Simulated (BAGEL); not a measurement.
**CH2Se (methaneselone): HF/def2-TZVPP (density fitting with cc-pvqz-jkfit)**

What is the energy change on altering one bond length of CH2Se (methaneselone) at HF/def2-TZVPP (density fitting with cc-pvqz-jkfit)? 

Program for the calculation: BAGEL 1.2.2.

4 further runs of the same task are left out: 4 that didn't finish.

## Step 1: The molecule

The species is CH2Se (4 atoms), meant as a singlet with charge 0. SMILES: `C=[Se]`. The shape is that of a PBE0-D4/def2-TZVP optimisation.

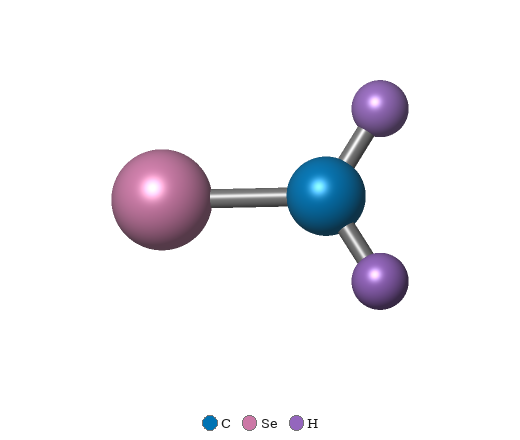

Viewed from a chosen angle; carbon blue, selenium pink, hydrogen purple.

## Step 2: The energy at HF/def2-TZVPP (density fitting with cc-pvqz-jkfit)

Contents of hf.json:

```json
{ "bagel": [

{
  "title": "molecule",
  "basis": "tzvpp",
  "df_basis": "cc-pvqz-jkfit",
  "angstrom": true,
  "geometry": [
    { "atom": "C", "xyz": [   -0.129440,   -0.027430,   -0.068180 ] },
    { "atom": "Se", "xyz": [    1.384110,    0.293380,    0.729180 ] },
    { "atom": "H", "xyz": [   -0.586530,   -1.013730,   -0.053570 ] },
    { "atom": "H", "xyz": [   -0.668140,    0.747780,   -0.607410 ] }
  ]
},
{ "title": "hf" },
{ "title": "print", "file": "orbitals.molden", "orbitals": true }

]}
```

Started as:

```bash
$ BAGEL_NUM_THREADS=1 BAGEL hf.json > hf.out
```

What it wrote:

```text
* using 1 threads per process

  ===============================================================
  ===============================================================

  *** Geometry ***

  { "atom" : "C", "xyz" : [     -0.244606,     -0.051835,     -0.128842 ] },
  { "atom" : "Se", "xyz" : [      2.615589,      0.554408,      1.377950 ] },
  { "atom" : "H", "xyz" : [     -1.108381,     -1.915672,     -0.101233 ] },
  { "atom" : "H", "xyz" : [     -1.262602,      1.413099,     -1.147839 ] },

  Number of auxiliary basis functions:      426

  Since a DF basis is specified, we compute 2- and 3-index integrals:
    o Being stored without compression. Storage requirement is 0.039 GB

  Number of basis functions:      107
  Number of electrons      :       42

    * METHOD: MOLECULE                             0.20

  *** RHF ***

  === Nuclear Repulsion ===
    82.5950507339

      * DIIS with orbital gradients will be used.

  === RHF iteration (tzvpp) ===
      0      -2438.79789478          0.01113358           0.06
      1      -2438.83797086          0.00491858           0.06
      2      -2438.84570033          0.00149092           0.06
      3      -2438.84656212          0.00050438           0.06
      4      -2438.84667041          0.00010373           0.06
      5      -2438.84668056          0.00004795           0.06
      6      -2438.84668380          0.00002345           0.06
      7      -2438.84668464          0.00000680           0.06
      8      -2438.84668471          0.00000192           0.06
      9      -2438.84668471          0.00000124           0.08
     10      -2438.84668471          0.00000032           0.06
     11      -2438.84668471          0.00000013           0.06
     12      -2438.84668471          0.00000003           0.06
     13      -2438.84668471          0.00000001           0.06
    * SCF iteration converged.

    * Permanent dipole moment:
           (    0.678287,     0.143773,     0.357340) a.u.

    * METHOD: HF                                   1.03

    * METHOD: PRINT                                0.02

  ===============================================================
```

It took 1.5 s on 1 thread of Arm Neoverse V2, shared host; peak memory 0.12 GiB.

## Step 3: The distorted shape at the same level

Contents of input.json:

```json
{ "bagel" : [

{
  "title" : "molecule",
  "basis" : "tzvpp",
  "df_basis" : "cc-pvqz-jkfit",
  "angstrom" : true,
  "geometry" : [
    { "atom" : "C", "xyz" : [      -0.060894,       0.120477,      -0.070371 ] },
    { "atom" : "Se", "xyz" : [       1.452656,       0.441287,       0.726989 ] },
    { "atom" : "H", "xyz" : [      -0.586530,      -1.013730,      -0.053570 ] },
    { "atom" : "H", "xyz" : [      -0.599594,       0.895687,      -0.609601 ] }
  ]
},

{
  "title" : "hf"
},

{
  "title" : "print",
  "file" : "orbitals.molden",
  "orbitals" : true
}

]}
```

Started as:

```bash
$ BAGEL_NUM_THREADS=1 BAGEL input.json > input.out
```

What it wrote:

```text
* using 1 threads per process

  ===============================================================
  ===============================================================

  *** Geometry ***

  { "atom" : "C", "xyz" : [     -0.115073,      0.227669,     -0.132982 ] },
  { "atom" : "Se", "xyz" : [      2.745122,      0.833912,      1.373810 ] },
  { "atom" : "H", "xyz" : [     -1.108381,     -1.915672,     -0.101233 ] },
  { "atom" : "H", "xyz" : [     -1.133068,      1.692603,     -1.151979 ] },

  Number of auxiliary basis functions:      426

  Since a DF basis is specified, we compute 2- and 3-index integrals:
    o Being stored without compression. Storage requirement is 0.039 GB

  Number of basis functions:      107
  Number of electrons      :       42

    * METHOD: MOLECULE                             0.20

  *** RHF ***

  === Nuclear Repulsion ===
    81.8280145497

      * DIIS with orbital gradients will be used.

  === RHF iteration (tzvpp) ===
      0      -2438.78550767          0.01016581           0.06
      1      -2438.82441350          0.00408710           0.06
      2      -2438.83037872          0.00129351           0.06
      3      -2438.83107532          0.00039324           0.06
      4      -2438.83114073          0.00009671           0.06
      5      -2438.83114730          0.00003501           0.06
      6      -2438.83114879          0.00001678           0.06
      7      -2438.83114922          0.00000609           0.06
      8      -2438.83114927          0.00000218           0.06
      9      -2438.83114928          0.00000123           0.06
     10      -2438.83114928          0.00000034           0.07
     11      -2438.83114928          0.00000018           0.06
     12      -2438.83114928          0.00000003           0.06
     13      -2438.83114928          0.00000001           0.06
    * SCF iteration converged.

    * Permanent dipole moment:
           (    0.650120,     0.127867,     0.345355) a.u.

    * METHOD: HF                                   0.98

    * METHOD: PRINT                                0.02

  ===============================================================
```

Wall time 1.4 s (1 thread of Arm Neoverse V2, shared host); peak memory 0.12 GiB.

## Step 4: Summary of results

At HF/def2-TZVPP (density fitting with cc-pvqz-jkfit):

```
                                                         quantity           value
                                        first shape: total energy  -2438.84668 Eh
                                       first shape: dipole moment          1.98 D
                                         first shape: HOMO energy        -9.01 eV
                                         first shape: LUMO energy         0.80 eV
                                       first shape: HOMO–LUMO gap         9.80 eV
                                    distorted shape: total energy  -2438.83115 Eh
                                   distorted shape: dipole moment          1.90 D
                                     distorted shape: HOMO energy        -8.99 eV
                                     distorted shape: LUMO energy         0.80 eV
                                   distorted shape: HOMO–LUMO gap         9.79 eV
energy change with the C1–H3 bond stretched from 1.087 to 1.250 Å        0.423 eV
```

With the C1–H3 bond stretched from 1.087 to 1.250 Å the energy rises by 0.42 eV (40.8 kJ/mol). The first shape isn't relaxed at this level, so the change isn't measured from a minimum.
